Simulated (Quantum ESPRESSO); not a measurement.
# The crystal structure of InP

InP, hexagonal, space group P6₃mc (No. 186), a = 4.136 Å and c = 6.784 Å. This is the relaxed structure, by PBEsol in Quantum ESPRESSO.

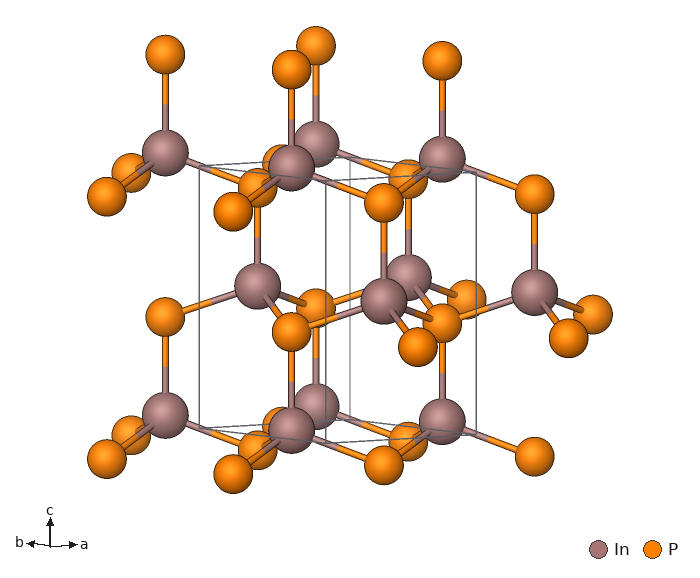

Thin lines mark the conventional cell. Atoms beyond the cell are drawn where they complete the neighbours of those inside.

Around each In lie four P, at the corners of a tetrahedron, 2.53–2.54 Å away. The InP₄ tetrahedra share corners with one another. Each P is bound to four In. The bonds link all atoms into one three-dimensional net.

The conventional cell holds 2 formula units in 100.5 Å³, which makes a density of 4.82 g/cm³.

Cost of the run (Quantum ESPRESSO's pw.x, cell relaxation, PBEsol, InP, 4 atoms, k-mesh 6×6×4, cutoff 40 Ry): 58 s of wall time on 4 MPI ranks of Intel Xeon Platinum 8559C (Emerald Rapids), shared host.

[This study's Quantum ESPRESSO runs used version 7.5.]
